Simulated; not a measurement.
# HfO2 monolayer (2H): modes against uniaxial strain along the armchair direction, normal to a, with the width clamped

Aim: how do the optical modes of HfO2 monolayer (2H) shift and split under this strain?

Calculated with an electronic-structure code; DFT PBE, scalar-relativistic, plane waves, PAW; PAW set soft_1.

## (1) The structure

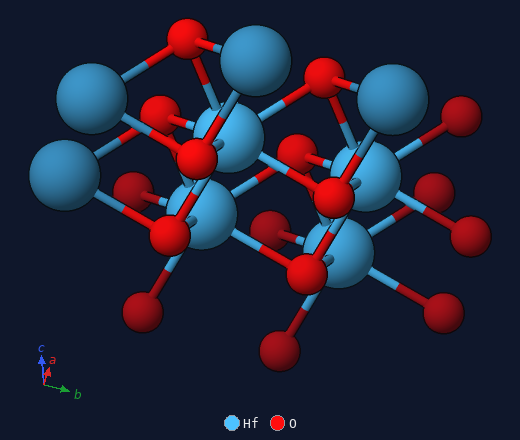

The cell as given, from a free direction (hafnium blue, oxygen red). 2×2×1 cells are drawn. Some periodic images of atoms are drawn too.

The cell holds 3 atoms: 1 Hf and 2 O. Cell: a = 3.240 Å, b = 3.240 Å, c = 28.700 Å, α = 90.0°, β = 90.0°, γ = 120.0°. Vacuum lies along c. The height across the vacuum is the one that the program set for its solve, not the one typed.

## (2) A rough relaxation first

A rough relaxation comes first, because large forces or stress need no tight tolerances yet. The program lengthens the typed cell of 20.0 Å along the normal to 28.7 Å, as its cut-off of the electrostatics needs, and moves no atom.

Input file input.yaml:

```yaml
crystal:
  lattice:
    - [3.24, 0.0, 0.0]
    - [-1.62, 2.80592, 0.0]
    - [0.0, 0.0, 20.0]
  atoms:
    - { symbol: Hf, position: [0.333333, 0.666667, 0.5] }
    - { symbol: O, position: [0.666667, 0.333333, 0.56125] }
    - { symbol: O, position: [0.666667, 0.333333, 0.43875] }
  periodic: [true, true, false]
kpoints:
  mp_grid: { grid: [9, 9, 1] }
hamiltonian:
  xc: pbe
  pseudopotentials: { kind: paw, paw: { folder: soft_1 } }
scf:
  occupations: { method: gaussian, width: 0.1 }
output:
  forces: true
  stress: true
  eigenvalues: true
relax:
  adjacent_minimum: "off"
  f_tol: 0.05
  max_steps: 80
  cell: { stress_2d_tol: 0.02 }
```

The run is started by

```console
$ dft run input.yaml --threads 4 --pin off --max-ram 16384MiB --backend cpu --events-out ev --progress --plain --runs-dir out
```

Numbers of over 12 decimals in the logs are rounded to 6 here.

The log of the run:

```text
[...]
F+E_penalty+E_count = -16860.20771784 eV   max|allowed force component| = 4.056e-4 eV/Å   (the final SCF, on the basis selected at the relaxed cell)
  cell:  # Å, volume = 241.6784 Å³
    - [3.118262, 0, 0]
    - [-1.559131, 2.700494, 0]
    - [0, 0, 28.700000]
  atoms:
    - { symbol: Hf, position: [0.333333, 0.666667, 0.348432] }
    - { symbol: O, position: [0.666667, 0.333333, 0.389033] }
    - { symbol: O, position: [0.666667, 0.333333, 0.307831] }
[key lines of the parts left out:]
SCF converged after 7 iterations
Free energy (F): -16860.207718 eV
Fermi energy:    -7.115079 eV
P = ½ c Tr σ = -0.0065 N/m
```

Elapsed: 17 s, on 4 threads of Arm Neoverse V2, shared host; peak memory 0.54 GiB; 63 s of CPU time.

Step by step:

| step | energy less that of the first step (eV) | largest force component (eV/Å) | volume (Å³) |
| --- | --- | --- | --- |
| 1 | 0.0000 | 1.7438 | 260.92 |
| 2 | -0.2462 | 1.4886 | 244.50 |
| 3 | -0.3139 | 0.3715 | 238.96 |
| 4 | -0.3224 | 0.0518 | 242.27 |
| 5 | -0.3227 | 0.0046 | 241.89 |
| 6* | -0.3175 | 0.0046 | 241.89 |
| 7 | -0.3177 | 0.0004 | 241.68 |
| 8* | -0.3176 | 0.0004 | 241.68 |

Relaxation steps marked * repeat the geometry before them on a plane-wave basis chosen anew for their cell, so energy and pressure can jump there.

Forces are held to the 12 operations that the run works with; a distortion that breaks them can't arise in this run.

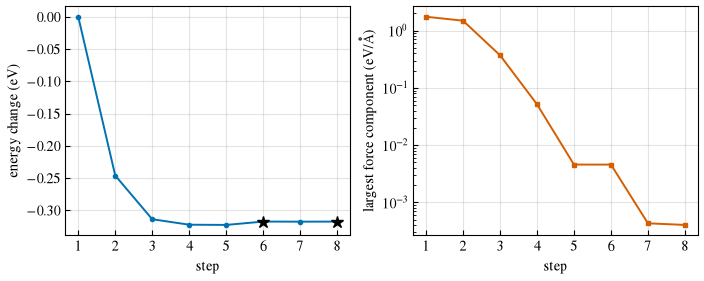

Energy and largest force along the relaxation. Stars mark steps on a basis chosen anew.

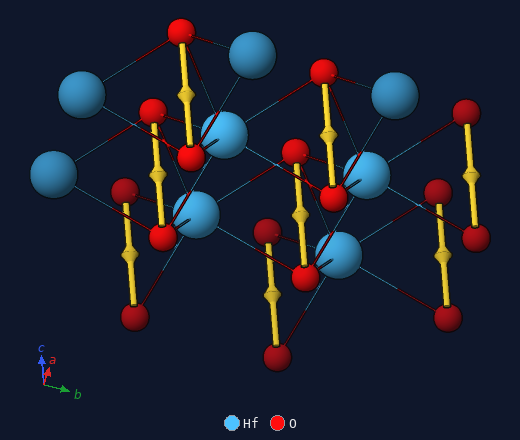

Displacements in the relaxation, exaggerated, measured against the changing cell; the longest in the cell stands for 0.06 Å. 2×2×1 cells are drawn. Some periodic images of atoms are drawn too.

| cell as run | before | after | change |
| --- | --- | --- | --- |
| a (Å) | 3.240 | 3.118 | -3.8 % |
| b (Å) | 3.240 | 3.118 | -3.8 % |

The atoms that moved most (Å, along periodic axes as changes of fractional coordinates times the final cell, across vacuum about the mean position):

| atom | dx | dy | dz | length |
| --- | --- | --- | --- | --- |
| O2 | 0.000 | 0.000 | -0.060 | 0.060 |
| O3 | 0.000 | 0.000 | 0.060 | 0.060 |

Final coordinates:

```xyz
3
Lattice="3.1183 0.0000 0.0000 -1.5591 2.7005 0.0000 0.0000 0.0000 28.7000" Properties=species:S:1:pos:R:3
Hf    0.0000    1.8003   10.0000
O     1.5591    0.9002   11.1653
O     1.5591    0.9002    8.8347
```

This step gave:

```
gap on the k-mesh : 2.105 eV
area per atom     : 2.807 Å²
```

The relaxation ends with a largest force component of 4.1e-4 eV/Å.

## (3) Relaxation

The cell and atoms are relaxed, since residual forces and stress would shift the frequencies.

Input file input.yaml:

```yaml
crystal:
  lattice:
    - [3.1182621236, 0.0, 0.0]
    - [-1.5591310618, 2.7004942147, 0.0]
    - [0.0, 0.0, 28.7]
  atoms:
    - { symbol: Hf, position: [0.3333333333, 0.6666666667, 0.3484320557] }
    - { symbol: O, position: [0.6666666667, 0.3333333333, 0.3890334169] }
    - { symbol: O, position: [0.6666666667, 0.3333333333, 0.3078306946] }
  periodic: [true, true, false]
kpoints:
  mp_grid: { grid: [12, 12, 1] }
hamiltonian:
  xc: pbe
  pseudopotentials: { kind: paw, paw: { folder: soft_1 } }
scf:
  occupations: { method: gaussian, width: 0.02 }
output:
  forces: true
  stress: true
  eigenvalues: true
  write_density: true
  write_potential: true
  elf: true
  volumetric_format: npy
relax:
  adjacent_minimum: "off"
  f_tol: 0.005
  max_steps: 80
  cell: { stress_2d_tol: 0.02 }
```

The log of the run:

```text
[...]
Crystal: 3 atoms, lattice volume = 241.678 Å³
Basis set: ecut = 420 eV, 4667 PW (Γ), exchange–correlation on 48×48×384 points (8 copies of the dense FFT grid, shifted against one another)
Bands: 23, of which v1, the nominal top of the filled ones, is band 19 counted from 1 (18 counted from 0)
Symmetry: 12 space group operations
[...]
k-points: 19 of 144 (time reversal used)
[...]
SCF iter   1: F=—  HF=-16864.225399 eV  |F-HF|=—  |Δ(HF+E_count)|=         —  Δρ=7.50e-2  dr2=1.57e1  ethr=3.10e-3  ⟨swp⟩=11.3  Hψ=2937  notcnv=0
[...]
SCF iter  10: F=-16860.207750 eV  HF=-16860.207750 eV  |F-HF|=1.37e-9  |Δ(HF+E_count)|=   1.18e-8  Δρ=1.17e-6  dr2=2.11e-9  ethr=1.79e-10  ⟨swp⟩=10.5  Hψ=3878  notcnv=0
SCF 1 converged in 10 iterations: F = -16860.207750 eV  dr2 = 2.11e-9
[...]
relax step   1: F+E_penalty+E_count = -16860.20775008 eV  Δ(F+E_penalty+E_count) = +0.000e0 eV  max|allowed force component| = 3.822e-4 eV/Å  Δτ_max = 0.0000 Å  P = -0.007 N/m  Ω = 241.678 Å³  fix = [c, alpha, beta]  reactions: c -0.000 N/m  (10 SCF iters, dr2 threshold 1.00e-7 eV, accepted)
[...]
SCF iter   7: F=-16860.207750 eV  HF=-16860.207750 eV  |F-HF|=1.46e-11  |Δ(HF+E_count)|=  3.64e-12  Δρ=6.84e-9  dr2=4.80e-14  ethr=1.00e-12  ⟨swp⟩=7.7  Hψ=2620  notcnv=0
SCF 2 converged in 7 iterations: F = -16860.207750 eV  dr2 = 4.80e-14
relax step   2: F+E_penalty+E_count = -16860.20775008 eV  Δ(F+E_penalty+E_count) = -8.185e-10 eV  max|allowed force component| = 3.984e-4 eV/Å  Δτ_max = 0.0000 Å  P = -0.007 N/m  Ω = 241.678 Å³  fix = [c, alpha, beta]  reactions: c -0.000 N/m  stress off target by 7.23e-3 N/m on what of the cell is left free  SCF on the basis re-selected at this cell (its energy is not comparable with the rows above)  (7 SCF iters)
basis re-selected at this cell: Δ(F+E_penalty+E_count) = -8.185e-10 eV, ΔP = -0.000 N/m vs the last step (what re-selecting the basis moved, of the pressure what is left beyond the Pulay correction that the steps carried, after the strain that the cell walked since its last selection, with what the two solves' SCF thresholds leave and, on support functions, any second-order correction that the steps lacked; it is no  [...]
SCF converged after 7 iterations
Free energy (F): -16860.207750 eV
[...]
Internal energy: -16860.207750 eV  (E = F + TS)
E sigma→0 (E₀):  -16860.207750 eV
Fermi energy:    -7.134852 eV
[...]
--- Forces (eV/Å), atoms counted from 1 ---
  atom   1  Hf     0.00000000    -0.00000000    -0.00000000
  atom   2  O      0.00000000    -0.00000000    -0.00039843
  atom   3  O      0.00000000    -0.00000000     0.00039843
  max |Σ_I F_I| component: 9.78e-16 eV/Å
--- 2D stress c σ (N/m, compression-positive) ---
       -0.007227       0.000000       0.000000
       -0.000000      -0.007227      -0.000000
        0.000000       0.000000       0.000000
  P = ½ c Tr σ = -0.0072 N/m
--- Band table (eV; the first three rows and the last of 19) ---
  k-point 0: bands = [... 15 lower, -11.2414, -9.8723, -9.8723, -8.3539, -4.5598, -2.8514, -2.0601, -2.0601]
  k-point 1: bands = [... 15 lower, -11.1391, -9.9765, -9.9622, -8.2964, -4.4352, -2.9964, -2.0217, -1.7624]
  k-point 2: bands = [... 15 lower, -10.8602, -10.2227, -10.1944, -8.2079, -4.7639, -2.3558, -2.0065, -1.8906]
  k-point 18: bands = [... 15 lower, -10.9306, -10.7476, -9.6122, -8.3903, -6.0432, -3.1789, -0.6056, 0.5030]
--- Relaxed structure (1 steps of the walk, 1 accepted, 1 SCFs on fresh bases) ---
[...]
cell:  # Å, volume = 241.6784 Å³
    - [3.118262, 0.0, 0.0]
    - [-1.559131, 2.700494, 0.0]
    - [0.0, 0.0, 28.7]
  atoms:
    - { symbol: Hf, position: [0.333333, 0.666667, 0.348432] }
    - { symbol: O, position: [0.666667, 0.333333, 0.389033] }
    - { symbol: O, position: [0.666667, 0.333333, 0.307831] }
```

Elapsed: 7.6 s, on 4 threads; peak memory 0.55 GiB.

Little changed from the start: no atom moved by 0.005 Å and no cell edge by 0.1 %.

Numbers from this step:

```yaml
gap_on_the_k_mesh: 2.040 eV
```

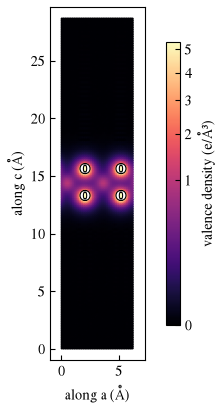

Valence density in the ac plane at fractional y = 0.333, with atoms of O within 0.2 Å of it. It is the smooth field of the valence electrons, not physical close to the nuclei. The colour scale is stretched toward low values.

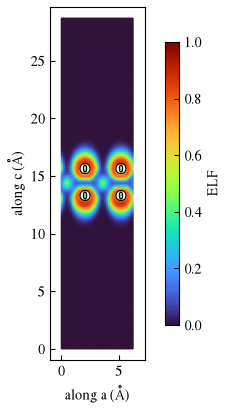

ELF in the ac plane at fractional y = 0.333, with atoms of O within 0.2 Å of it. It is the smooth field of the valence electrons, not physical close to the nuclei.

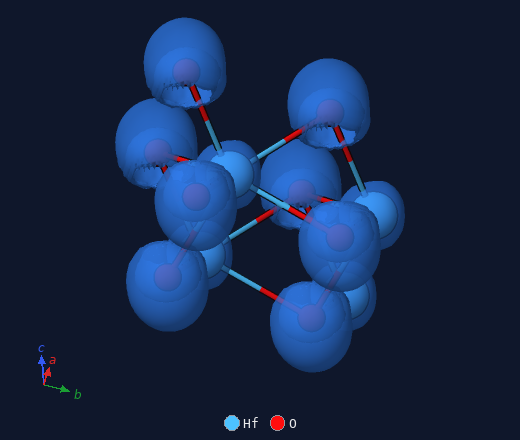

Surface of ELF = 0.8. 2×2×1 cells are drawn.

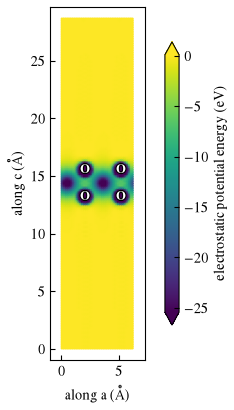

Electrostatic potential energy in the ac plane at fractional y = 0.333, with atoms of O within 0.2 Å of it. With pseudopotentials it is smooth inside the atoms' cores, unlike the true potential.

## (4) Tight relaxation

Phonons need small forces and stress, so the relaxation is finished with tight tolerances on 12×12×1 k points.

input.yaml, as its differences from that of step 3:

```diff
@@ -16,3 +16,3 @@
 scf:
-  occupations: { method: gaussian, width: 0.02 }
+  occupations: { method: fixed }
 output:
@@ -27,4 +27,4 @@
   adjacent_minimum: "off"
-  f_tol: 0.005
-  max_steps: 80
-  cell: { stress_2d_tol: 0.02 }
+  f_tol: 0.001
+  max_steps: 60
+  cell: { stress_2d_tol: 0.002 }
```

The log of the run:

```text
[...]
Crystal: 3 atoms, lattice volume = 241.678 Å³
Basis set: ecut = 420 eV, 4667 PW (Γ), exchange–correlation on 48×48×384 points (8 copies of the dense FFT grid, shifted against one another)
Bands: 23, of which v1, the nominal top of the filled ones, is band 19 counted from 1 (18 counted from 0)
Symmetry: 12 space group operations
[...]
--- Relaxed structure (2 steps of the walk, 2 accepted, 1 SCFs on fresh bases) ---
[...]
cell:  # Å, volume = 241.6602 Å³
    - [3.118145, 0, 0]
    - [-1.559073, 2.700393, 0]
    - [0, 0, 28.7]
  atoms:
    - { symbol: Hf, position: [0.333333, 0.666667, 0.348432] }
    - { symbol: O, position: [0.666667, 0.333333, 0.389035] }
    - { symbol: O, position: [0.666667, 0.333333, 0.307830] }
[key lines of the parts left out:]
SCF converged after 10 iterations
Free energy (F): -16860.207758 eV
Fermi energy:    -8.155328 eV
P = ½ c Tr σ = 0.0016 N/m
```

Run time: 10 s. Hardware: 4 threads; peak memory 0.55 GiB; 40 s of CPU time.

Little changed from the start: no atom moved by 0.005 Å and no cell edge by 0.1 %.

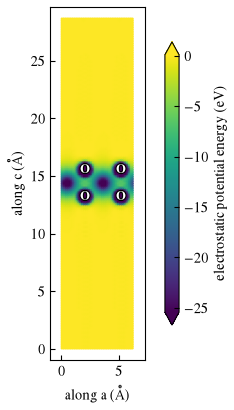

Electrostatic potential energy in the ac plane at fractional y = 0.333, with atoms of O within 0.2 Å of it. With pseudopotentials it is smooth inside the atoms' cores, unlike the true potential.

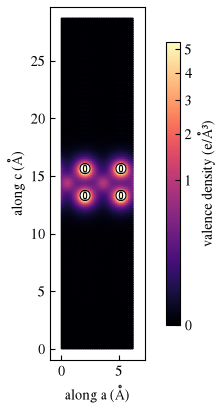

Valence density in the ac plane at fractional y = 0.333, with atoms of O within 0.2 Å of it. It is the smooth field of the valence electrons, not physical close to the nuclei. The colour scale is stretched toward low values.

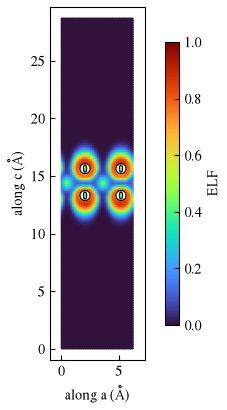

ELF in the ac plane at fractional y = 0.333, with atoms of O within 0.2 Å of it. It is the smooth field of the valence electrons, not physical close to the nuclei.

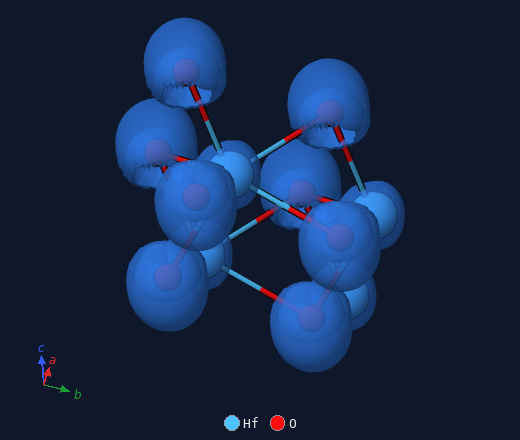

Surface of ELF = 0.8. 2×2×1 cells are drawn.

The largest force component left is 0.79 meV/Å, within the tolerances set.

## (5) Zone-centre response at rest

Phonons follow from the second derivative of the energy, found here by linear response.

The modes at rest are the reference of the series.

input.yaml, the sections that differ from step 4:

```yaml
crystal:
  lattice:
    - [3.1181450886, 0.0, 0.0]
    - [-1.5590725443, 2.7003928594, 0.0]
    - [0.0, 0.0, 28.7]
  atoms:
    - { symbol: Hf, position: [0.3333333333, 0.6666666667, 0.3484320557] }
    - { symbol: O, position: [0.6666666667, 0.3333333333, 0.3890345354] }
    - { symbol: O, position: [0.6666666667, 0.3333333333, 0.3078295761] }
  periodic: [true, true, false]
output:
  eigenvalues: true
phonons:
  method: dfpt
# kpoints, hamiltonian, scf: as in step 4
# relax: removed
```

The log of the run:

```text
Warning: crystal.symmetry: narrowed to the stabiliser of the run's FFT grids — unitary ops 12 → 6. A phonons.method: dfpt run fills in the rows of the dynamical matrix that it does not solve by its symmetry operations, which is exact only for operations that map its FFT grids onto themselves: filled in by any other, the frequencies could depend on the order in which like atoms are typed, or, by more than the grids' own error, on where the crystal sits among the grids' points. Excluded: 6 operations. The run can therefore solve more perturbations, solve them on more k-points, or both, and cost more. [rest of the remark cut]
[...]
Crystal: 3 atoms, lattice volume = 241.660 Å³
Basis set: ecut = 420 eV, 4667 PW (Γ), exchange–correlation on 48×48×384 points (8 copies of the dense FFT grid, shifted against one another)
Bands: 23, of which v1, the nominal top of the filled ones, is band 19 counted from 1 (18 counted from 0)
Symmetry: 12 space group operations
k-points: 43 of 144 (irreducible under 2 space group operations, time reversal used)
[...]
SCF iter   1: F=—  HF=-16864.223505 eV  |F-HF|=—  |Δ(HF+E_count)|=         —  Δρ=7.52e-2  dr2=1.57e1  ethr=3.10e-3  ⟨swp⟩=7.1  Hψ=5377  notcnv=0  defer=71
[...]
SCF iter  12: F=-16860.207758 eV  HF=-16860.207758 eV  |F-HF|=1.27e-10  |Δ(HF+E_count)|=  4.00e-11  Δρ=1.66e-7  dr2=3.32e-11  ethr=1.00e-12  ⟨swp⟩=18.5  Hψ=10126  notcnv=0
SCF 1 converged in 12 iterations: F = -16860.207758 eV  dr2 = 3.32e-11
[...]
DFPT response loops at Γ: preconditioner auto → none (the input reference at scf.mixing.eps_inf says where Resta's filter doesn't serve); β = 0.50; Broyden in place of MSR1
SCF converged after 12 iterations
Free energy (F): -16860.207758 eV
[...]
Internal energy: -16860.207758 eV  (E = F + TS)
E sigma→0 (E₀):  -16860.207758 eV
Fermi energy:    -8.155326 eV
[...]
--- Band table (eV; the first three rows and the last of 43) ---
  k-point 0: bands = [... 15 lower, -11.2414, -9.8724, -9.8724, -8.3544, -4.5597, -2.8511, -2.0602, -2.0602]
  k-point 1: bands = [... 15 lower, -11.1391, -9.9767, -9.9623, -8.2969, -4.4353, -2.9960, -2.0218, -1.7625]
  k-point 2: bands = [... 15 lower, -10.8602, -10.2229, -10.1945, -8.2084, -4.7642, -2.3552, -2.0061, -1.8906]
  k-point 42: bands = [... 15 lower, -11.1504, -10.1727, -9.8972, -8.2657, -6.1150, -2.3957, -1.1192, -0.2004]
--- Phonons (Γ-DFPT): 6 representative perturbations + reference, on 43 of 144 k-points (Σ response iterations 27) ---
  ASR residual: 2.006e-4 → 0.000e0 eV/Å²; symmetrization residual: 6.723e-6 eV/Å²
  The last average, over the group as it would stand without the narrowing to the FFT grids, took up to 1.251e-6 eV/Å² of the zone centre's force constants
  ASR residual per site (eV/Å²): 2.01e-4 1.71e-4 1.67e-4
  Γ frequencies (cm⁻¹): -182.67 -182.67 0.00 0.00 0.00 362.45 362.45 539.03 682.39
  non-analytic LO–TO correction: not included (Born effective charges unavailable; polar crystals: no LO–TO splitting at Γ)
```

The job ended after 43 s (4 threads; peak memory 1.1 GiB; 2.7 min of CPU time).

This step gave:

```
sum-rule residual before enforcement                    : 2.01e-4 eV/Å²
point group                                             : -6m2
highest optical mode at the zone centre (no LO-TO term) : 682.4 cm⁻¹
lowest optical zone-centre mode                         : -182.7 cm⁻¹
```

Without the LO-TO term. Patterns of degenerate modes are one choice out of their space. The modes at Γ (shares of kinetic energy by element, %) (negative means imaginary):

| mode | frequency (cm⁻¹) | symmetry | Hf % | O % |
| --- | --- | --- | --- | --- |
| 1 | -182.7 | E'' | 0 | 100 |
| 2 | -182.7 | E'' | 0 | 100 |
| 3 | 0.0 | acoustic | 85 | 15 |
| 4 | 0.0 | acoustic | 85 | 15 |
| 5 | 0.0 | acoustic | 85 | 15 |
| 6 | 362.4 | E' | 15 | 85 |
| 7 | 362.4 | E' | 15 | 85 |
| 8 | 539.0 | A2'' | 15 | 85 |
| 9 | 682.4 | A1' | 0 | 100 |

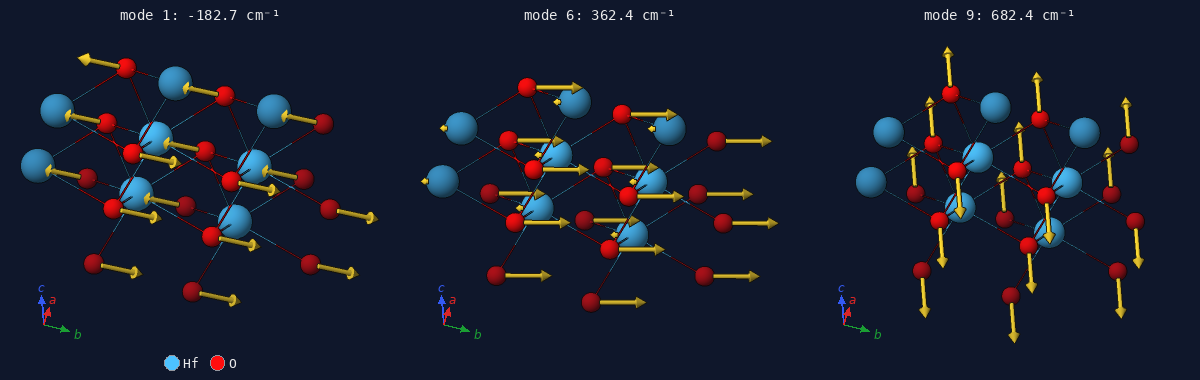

Displacement patterns of modes 1, 6 and 9 at Γ; arrows are exaggerated. 2×2×1 cells are drawn. Some periodic images of atoms are drawn too.

Before it was imposed, the acoustic sum rule was missed by 2.0e-4 eV/Å². Small misses are needed for a sound result but don't prove that mesh and cutoff are converged. The lowest optical mode is imaginary, 182.7i cm⁻¹, so the energy falls along it.

## (6) Relaxation of a member: uniaxial strain of +5 % along the armchair direction, normal to a, with the width clamped

The cell takes a uniaxial strain of +5 % along the armchair direction, normal to a, with the width clamped. The cell is held, and the atoms relax in it.

input.yaml, the sections that differ from step 5:

```yaml
crystal:
  lattice:
    - [3.1181450886, 0.0, 0.0]
    - [-1.5590725443, 2.8354125024, 0.0]
    - [0.0, 0.0, 28.7]
  atoms:
    - { symbol: Hf, position: [0.333011303, 0.6660226061, 0.3484320557] }
    - { symbol: O, position: [0.6668276818, 0.3336553637, 0.3887514364] }
    - { symbol: O, position: [0.6668276818, 0.3336553637, 0.308112675] }
  periodic: [true, true, false]
output:
  forces: true
  stress: true
  eigenvalues: true
relax:
  adjacent_minimum: "off"
  f_tol: 0.001
  max_steps: 60
# kpoints, hamiltonian, scf: as in step 5
# phonons: removed
```

The log of the run:

```text
[...]
--- Relaxed structure (5 steps of the walk, 5 accepted, 0 SCFs on fresh bases) ---
  F+E_penalty+E_count = -16860.10576769 eV   max|allowed force component| = 3.158e-4 eV/Å
  cell:  # Å, volume = 253.7432 Å³
    - [3.1181450886, 0.0, 0.0]
    - [-1.5590725443, 2.8354125024, 0.0]
    - [0.0, 0.0, 28.7]
  atoms:
    - { symbol: Hf, position: [0.332500, 0.665000, 0.3484320557] }
    - { symbol: O, position: [0.667083, 0.334167, 0.388698] }
    - { symbol: O, position: [0.667083, 0.334167, 0.308166] }
[key lines of the parts left out:]
SCF converged after 4 iterations
Free energy (F): -16860.105768 eV
Fermi energy:    -7.889112 eV
P = ½ c Tr σ = -5.3775 N/m
```

The job ended after 28 s (4 threads; peak memory 0.64 GiB; 1.8 min of CPU time).

No atom moved by 0.005 Å in the relaxation.

This step gave:

```yaml
gap_on_the_k_mesh: 1.825 eV
area_per_atom: 2.947 Å²
```

The largest force component left is 0.32 meV/Å.

[end of part 1 of 2]

[Logs are printed without paths, hosts, clocks, repeated set-up lines and the standing remarks that a program may print on its own settings, such as how far it seeks lower states.]

[Hosts, paths, dates, database ids (printed as entryN), source tags and the programs' standing remarks are cut or masked in the printed files.]
